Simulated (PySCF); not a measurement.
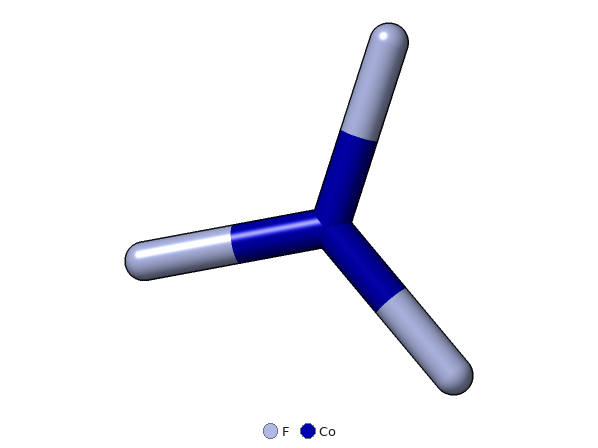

The species is neutral and a spin singlet. The computed structure is the end point of a PBE0-D3(BJ)/def2-SVP optimisation. No frequency run is at hand to confirm it as a minimum. Other spin states may lie lower. Properties computed with PBE0-D3(BJ)/def2-SVP, gas phase (PySCF 2.14.0).

### What are the rotational constants?

6.557, 6.466, 3.256 GHz.

Run time: the PBE0-D3(BJ)/def2-SVP geometry optimisation behind this (4 atoms in its input) needed 12 s of wall time on one thread of Arm Neoverse V1, with a peak memory of 0.31 GiB. The host was shared, so the time is rough.
